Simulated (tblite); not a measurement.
**Geometry relaxation of C5H9AlBF3**

C5H9AlBF3, computed with GFN2-xTB geometry optimisation, gas phase (tblite 0.8.0).

It belongs to a series of runs on one base structure; here: H on C replaced by BF2.

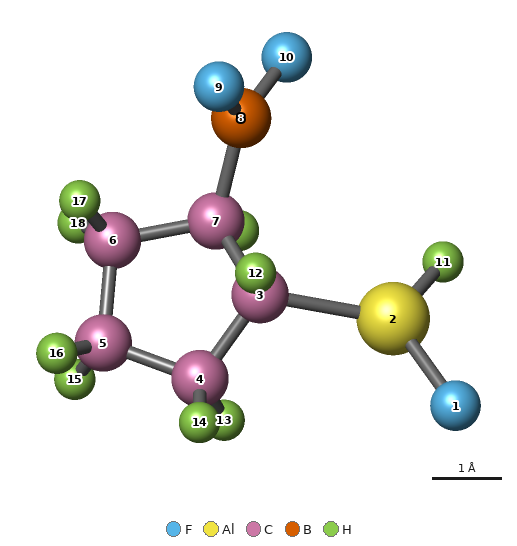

Figure 1. The input geometry (ball-and-stick view, seen on its broad side; atoms are numbered from 1 in the order of the input). Sticks mark near contacts. Bond lengths as drawn: Al–C 2.02 Å, Al–F 1.82 Å, Al–H 1.59 Å, B–C 1.61 Å, B–F 1.44 Å, C–C 1.52 to 1.54 Å and C–H 1.09 to 1.12 Å.

**Key numbers**

- outcome: converged
- total energy: −870.6858 eV
- hardware: 1 CPU thread, shared host
- wall time: 2.1 s
- peak memory: 0.18 GiB

**The input**
```
{"job": {"kind": "relax", "xc": "GFN2-xTB", "basis": "xTB"}, "charge": 0, "multiplicity": 1}
F      4.021900     0.577000    -0.079000
Al     2.332700     1.128000    -0.459400
C      0.768200     0.091900     0.281300
C      0.738700    -1.347100    -0.198700
C     -0.726400    -1.788600    -0.162900
C     -1.568800    -0.521200    -0.002200
C     -0.596300     0.655600    -0.152200
B     -1.045500     1.939800     0.705800
F     -1.180000     1.846000     2.139200
F     -1.305500     3.190100     0.037700
H      2.091200     2.412000    -1.359500
H      0.840100     0.098600     1.390400
H      1.120100    -1.434500    -1.220800
H      1.362700    -1.997400     0.471300
H     -0.991100    -2.293900    -1.118100
H     -0.911600    -2.484200     0.687900
H     -2.031800    -0.530800     1.013900
H     -2.370400    -0.474000    -0.764800
H     -0.557800     0.942100    -1.217600
```

The first line tells a small driver script what to run in tblite; the rest is the geometry in Å.

Command:
```bash
OMP_NUM_THREADS=1 python <driver script> task.json out
```

**The program's output**
```
step      E/eV     max force
  0    -869.27124    3.579
  1    -869.82718    2.362
  2    -870.04452    2.841
  3    -870.14259    0.628
  4    -870.17805    0.419
  5    -870.21287    0.348
  6    -870.21848    0.231
  7    -870.23007    0.205
  8    -870.23505    0.194
  9    -870.24015    0.171
 10    -870.24292    0.157
 11    -870.24561    0.133
 12    -870.24814    0.139
 13    -870.25092    0.125
 14    -870.25318    0.100
 15    -870.25475    0.106
 16    -870.25597    0.103
 17    -870.25730    0.108
 18    -870.25871    0.113
 19    -870.25998    0.103
 20    -870.26112    0.095
 21    -870.26240    0.102
 22    -870.26396    0.090
 23    -870.26554    0.090
 24    -870.26680    0.092
 25    -870.26782    0.086
 26    -870.26890    0.071
 27    -870.27004    0.073
 28    -870.27104    0.087
 29    -870.27191    0.099
 30    -870.27301    0.096
 31    -870.27475    0.115
 32    -870.27708    0.134
 33    -870.27927    0.106
 34    -870.28073    0.068
 35    -870.28172    0.085
 36    -870.28273    0.090
 37    -870.28383    0.085
 38    -870.28480    0.073
 39    -870.28561    0.066
 40    -870.28636    0.065
 41    -870.28709    0.063
 42    -870.28773    0.066
 43    -870.28831    0.060
 44    -870.28902    0.075
 45    -870.29008    0.092
 46    -870.29152    0.104
 47    -870.29293    0.106
 48    -870.29408    0.094
 49    -870.29498    0.087
 50    -870.29603    0.076
 51    -870.29741    0.075
 52    -870.29896    0.077
 53    -870.30047    0.106
 54    -870.30243    0.108
 55    -870.30469    0.106
 56    -870.30706    0.105
 57    -870.30931    0.109
 58    -870.31207    0.128
 59    -870.31514    0.203
 60    -870.31562    0.451
 61    -870.32205    0.155
 62    -870.32611    0.137
 63    -870.33391    0.177
 64    -870.33701    0.179
 65    -870.34701    0.257
 66    -870.34972    0.145
 67    -870.35422    0.301
 68    -870.35917    0.329
 69    -870.37349    0.385
 70    -870.38244    0.378
 71    -870.39577    0.526
 72    -870.41408    0.609
 73    -870.43517    0.391
 74    -870.45318    0.427
 75    -870.39957    1.440
 76    -870.47669    0.353
 77    -870.48690    0.285
 78    -870.50686    0.254
 79    -870.53095    0.229
 80    -870.53966    0.244
 81    -870.54904    0.288
 82    -870.55905    0.288
 83    -870.56966    0.253
 84    -870.57847    0.251
 85    -870.58929    0.297
 86    -870.60217    0.290
 87    -870.61649    0.275
 88    -870.62714    0.217
 89    -870.63218    0.211
 90    -870.63697    0.179
 91    -870.64079    0.123
 92    -870.64480    0.084
 93    -870.64666    0.108
 94    -870.64829    0.088
 95    -870.64999    0.086
 96    -870.65240    0.092
 97    -870.65465    0.096
 98    -870.65660    0.121
 99    -870.65810    0.122
100    -870.65969    0.085
101    -870.66142    0.096
102    -870.66319    0.132
103    -870.66497    0.165
104    -870.66720    0.168
105    -870.66982    0.181
106    -870.67304    0.108
107    -870.67552    0.127
108    -870.67695    0.099
109    -870.67801    0.111
110    -870.67960    0.088
111    -870.68092    0.093
112    -870.68208    0.071
113    -870.68302    0.068
114    -870.68389    0.044
115    -870.68449    0.066
116    -870.68465    0.052
117    -870.68480    0.038
118    -870.68487    0.035
119    -870.68503    0.023
120    -870.68512    0.019
121    -870.68521    0.018
122    -870.68526    0.017
123    -870.68532    0.016
124    -870.68539    0.015
125    -870.68545    0.014
126    -870.68550    0.017
127    -870.68555    0.015
128    -870.68560    0.013
129    -870.68563    0.015
130    -870.68566    0.014
131    -870.68568    0.014
132    -870.68571    0.016
133    -870.68573    0.017
134    -870.68576    0.012
135    -870.68577    0.009
```

**Trajectory as extended XYZ (Å, eV, eV/Å), 6 of the 136 frames kept, from step=0 to step=135**
```
19
Properties=species:S:1:pos:R:3:forces:R:3 step=0 energy=-869.27124
F     4.0219    0.5770   -0.0790   -2.3580   0.8610  -0.5880
Al    2.3327    1.1280   -0.4594    2.0160  -0.3260   0.2740
C     0.7682    0.0919    0.2813    0.5350   0.7550   0.4550
C     0.7387   -1.3471   -0.1987    0.5360  -1.2670   0.4120
C    -0.7264   -1.7886   -0.1629   -0.2710  -0.8100  -0.1470
C    -1.5688   -0.5212   -0.0022   -0.7420  -0.2280   0.4310
C    -0.5963    0.6556   -0.1522   -0.4500   1.2140   0.1870
B    -1.0455    1.9398    0.7058   -0.4400   1.4940   0.9110
F    -1.1800    1.8460    2.1392    0.2170   0.6770  -3.5080
F    -1.3055    3.1901    0.0377    0.5280  -2.8160   2.0900
H     2.0912    2.4120   -1.3595    0.2060  -0.5100   0.3150
H     0.8401    0.0986    1.3904   -0.3120  -0.1280  -0.2120
H     1.1201   -1.4345   -1.2208    0.0500  -0.0230   0.0700
H     1.3627   -1.9974    0.4713   -0.3740   0.4780  -0.6890
H    -0.9911   -2.2939   -1.1181    0.1440   0.1060   0.7080
H    -0.9116   -2.4842    0.6879    0.0860   0.3780  -0.7010
H    -2.0318   -0.5308    1.0139    0.2230   0.1820  -0.7470
H    -2.3704   -0.4740   -0.7648    0.3210   0.0450   0.5280
H    -0.5578    0.9421   -1.2176    0.0850  -0.0810   0.2090
19
Properties=species:S:1:pos:R:3:forces:R:3 step=27 energy=-870.27004
F     3.9063    0.7700   -0.1251    0.0080   0.0060   0.0430
Al    2.3124    1.1071   -0.3579   -0.0370   0.0510  -0.0370
C     0.7594    0.0766    0.3645   -0.0260   0.0350  -0.0020
C     0.7419   -1.3555   -0.2165    0.0140  -0.0130  -0.0030
C    -0.7246   -1.7979   -0.1625   -0.0480  -0.0030   0.0100
C    -1.5585   -0.5164    0.0172    0.0260   0.0510   0.0040
C    -0.5772    0.6641   -0.1694    0.0050   0.0230   0.0200
B    -0.9988    1.9474    0.6412    0.0170   0.0290   0.0200
F    -1.1380    1.9117    1.9547   -0.0120   0.0510  -0.0330
F    -1.2251    3.1369    0.1205    0.0220  -0.0430  -0.0010
H     2.0656    2.2729   -1.3110   -0.0070   0.0210  -0.0190
H     0.6622    0.0001    1.4579    0.0060  -0.0630  -0.0110
H     1.0877   -1.3359   -1.2546   -0.0100  -0.0070  -0.0450
H     1.4015   -2.0208    0.3384    0.0100  -0.0460   0.0200
H    -1.0031   -2.3210   -1.0756   -0.0120  -0.0190  -0.0180
H    -0.8938   -2.4743    0.6732   -0.0050  -0.0340   0.0260
H    -1.9707   -0.4760    1.0273   -0.0080  -0.0300  -0.0440
H    -2.3869   -0.4562   -0.6895    0.0460  -0.0170   0.0370
H    -0.4698    0.8765   -1.2402    0.0120   0.0080   0.0310
19
Properties=species:S:1:pos:R:3:forces:R:3 step=54 energy=-870.30243
F     3.8468    1.2615    0.1513   -0.0780  -0.0350   0.0520
Al    2.2591    1.1820   -0.2858   -0.0160   0.0250  -0.0190
C     0.7846   -0.0219    0.3601    0.0280   0.0240   0.0000
C     0.6999   -1.4161   -0.2986    0.0110  -0.0290   0.0270
C    -0.7654   -1.8369   -0.1430   -0.0850   0.0520  -0.0030
C    -1.5632   -0.5326    0.0452    0.0020   0.1040  -0.0280
C    -0.5477    0.6179   -0.1299    0.0690   0.0200  -0.0010
B    -0.8743    1.9660    0.6191   -0.0160   0.0290   0.0220
F    -1.1002    2.0490    1.9173    0.0170  -0.0470  -0.0570
F    -0.9052    3.1381    0.0109    0.0340  -0.0770   0.0420
H     1.9171    2.2136   -1.3595   -0.0300  -0.0150  -0.0310
H     0.7098   -0.1615    1.4507    0.0010  -0.0140  -0.0250
H     0.9528   -1.3418   -1.3597   -0.0030   0.0200  -0.0110
H     1.3793   -2.1326    0.1570    0.0810  -0.0270   0.0520
H    -1.1075   -2.3804   -1.0222   -0.0060  -0.0330  -0.0020
H    -0.8986   -2.4861    0.7224    0.0470   0.0130  -0.0070
H    -2.0013   -0.4930    1.0446    0.0280   0.0140  -0.0600
H    -2.3658   -0.4366   -0.6846   -0.0550  -0.0360   0.0460
H    -0.4299    0.8206   -1.2028   -0.0300   0.0130   0.0040
19
Properties=species:S:1:pos:R:3:forces:R:3 step=81 energy=-870.54904
F     2.8788    2.3094    0.8088    0.2470  -0.0320   0.1450
Al    2.0076    1.4653   -0.2951   -0.1820   0.0140  -0.0160
C     0.8423   -0.1196    0.2142   -0.0910   0.0240  -0.0100
C     0.6285   -1.5029   -0.4175   -0.0020   0.0190  -0.0040
C    -0.8233   -1.8779   -0.0694    0.0740   0.0600  -0.0860
C    -1.5869   -0.5441    0.0449    0.0320  -0.0390   0.0160
C    -0.5371    0.5507   -0.1734   -0.1090  -0.0260   0.0420
B    -0.5441    1.8502    0.6596   -0.0190   0.0440  -0.0020
F    -1.0845    2.0960    1.8222   -0.1270   0.0320   0.0570
F     0.3082    2.8098    0.2477    0.1750   0.0280   0.0030
H     1.9873    1.9732   -1.7210   -0.0030  -0.0440  -0.1460
H     0.8401   -0.2915    1.3077   -0.0570   0.1240  -0.0020
H     0.7424   -1.4362   -1.4987    0.0140   0.0020  -0.0680
H     1.3344   -2.2398   -0.0435    0.0730  -0.0360   0.0360
H    -1.2573   -2.4888   -0.8581    0.0080  -0.1820   0.0980
H    -0.8557   -2.4293    0.8761   -0.0380   0.0830  -0.1990
H    -2.0398   -0.4400    1.0298   -0.0020   0.0070   0.0420
H    -2.3827   -0.4631   -0.6960    0.0170  -0.0450   0.0270
H    -0.4681    0.7878   -1.2458   -0.0090  -0.0340   0.0660
19
Properties=species:S:1:pos:R:3:forces:R:3 step=108 energy=-870.67695
F     3.2461    2.0817    0.6297   -0.0060  -0.0260  -0.0110
Al    2.0207    1.4567   -0.2775   -0.0280   0.0080   0.0140
C     0.8008   -0.0776    0.2401    0.0040  -0.0080  -0.0060
C     0.6540   -1.4495   -0.4274   -0.0140   0.0000   0.0180
C    -0.7856   -1.8737   -0.0980   -0.0030  -0.0150  -0.0170
C    -1.5986   -0.5718    0.0567    0.0060   0.0140   0.0240
C    -0.5869    0.5670   -0.1328   -0.0030   0.0010   0.0040
B    -0.6259    1.8876    0.6763    0.0040  -0.0800   0.0590
F    -1.4551    2.3648    1.5647    0.0040   0.0000  -0.0640
F     0.5153    2.6251    0.5518    0.0430   0.0870   0.0010
H     1.8357    1.9474   -1.7118   -0.0120   0.0420  -0.0230
H     0.7713   -0.2597    1.3304    0.0330   0.0010   0.0050
H     0.7895   -1.3589   -1.5081   -0.0260   0.0150   0.0460
H     1.3820   -2.1673   -0.0503   -0.0010   0.0050  -0.0190
H    -1.2094   -2.5141   -0.8681    0.0280  -0.0410  -0.0590
H    -0.7943   -2.4339    0.8371   -0.0210   0.0050   0.0090
H    -2.0358   -0.5187    1.0528   -0.0550   0.0250   0.0160
H    -2.4083   -0.5088   -0.6698    0.0200  -0.0030   0.0150
H    -0.5254    0.8128   -1.2032    0.0290  -0.0310  -0.0130
19
Properties=species:S:1:pos:R:3:forces:R:3 step=135 energy=-870.68577
F     3.2974    2.0408    0.5661    0.0000  -0.0020  -0.0020
Al    2.0094    1.4573   -0.2776   -0.0030  -0.0010   0.0020
C     0.8198   -0.0966    0.2523    0.0010  -0.0030   0.0010
C     0.6563   -1.4609   -0.4254    0.0000   0.0010  -0.0020
C    -0.7857   -1.8804   -0.0990    0.0020   0.0010   0.0000
C    -1.5893   -0.5734    0.0694    0.0020   0.0010  -0.0010
C    -0.5633    0.5578   -0.0998    0.0020  -0.0020   0.0000
B    -0.6235    1.8946    0.6811    0.0030  -0.0040  -0.0030
F    -1.5426    2.4552    1.4174   -0.0050   0.0010   0.0050
F     0.5449    2.6007    0.6472    0.0030   0.0020  -0.0010
H     1.7303    2.0191   -1.6754    0.0010   0.0050  -0.0030
H     0.8136   -0.2849    1.3415    0.0000   0.0000   0.0030
H     0.7789   -1.3549   -1.5052    0.0000   0.0020  -0.0010
H     1.3820   -2.1911   -0.0697    0.0000   0.0050   0.0040
H    -1.2025   -2.5121   -0.8823   -0.0070   0.0050   0.0010
H    -0.8034   -2.4503    0.8301   -0.0010   0.0000   0.0000
H    -2.0436   -0.5261    1.0592    0.0010   0.0000  -0.0010
H    -2.3891   -0.4928   -0.6656    0.0010  -0.0030  -0.0020
H    -0.4995    0.8073   -1.1717    0.0010  -0.0080   0.0000
```

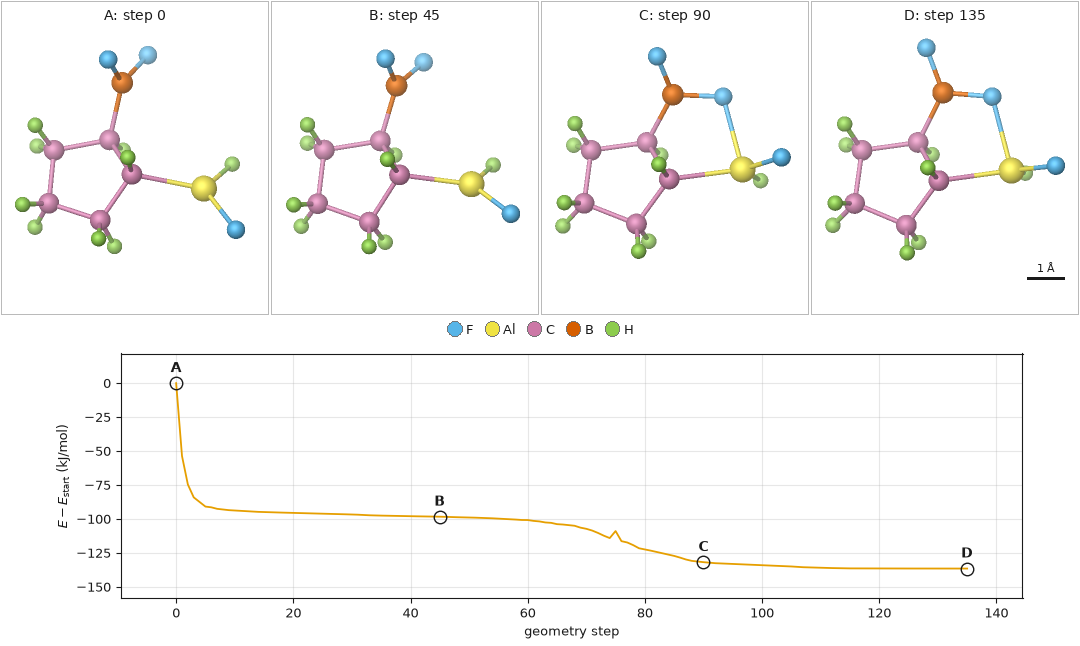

Figure 2. Frames of the relaxation (ball-and-stick view, seen at a tilt) above the curves, on which the letters mark them (steps are counted from 0).

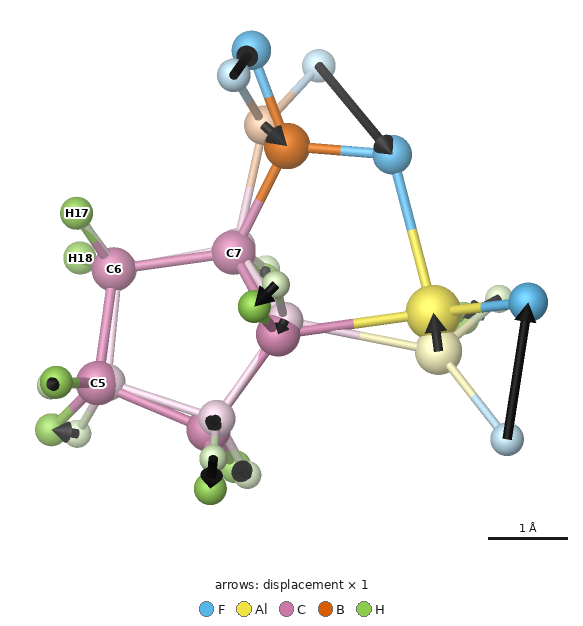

Figure 3. Start (faint) and end (solid) with the displacements as black arrows, at true length (ball-and-stick view, seen at a tilt). The two geometries are laid on each other by the best rigid fit. After 135 geometry steps the energy has fallen by 136.5 kJ/mol. The largest force component goes from 3.5 to 0.008 eV/Å. The largest move after the best rigid fit is that of F10, 2.04 Å. Largest moves by element: F 2.04 Å, H 0.60 Å, Al 0.49 Å, B 0.42 Å, C 0.26 Å. Distances before and after: Al2–F10 4.211 → 2.075 Å, F1–Al2 1.817 → 1.647 Å, B8–F9 1.443 → 1.304 Å, B8–F10 1.441 → 1.366 Å. New bonds form: Al2–F10 (4.21 → 2.08 Å). Among the angles that change: Al2–C3–C4 112.7° → 129.0°, Al2–C3–C7 113.3° → 98.0°, C7–B8–F9 120.3° → 133.1°. (Atoms are counted from 1 in the order of the input.)

Hardware: one thread of Arm Neoverse N1. The machine was shared with other jobs.
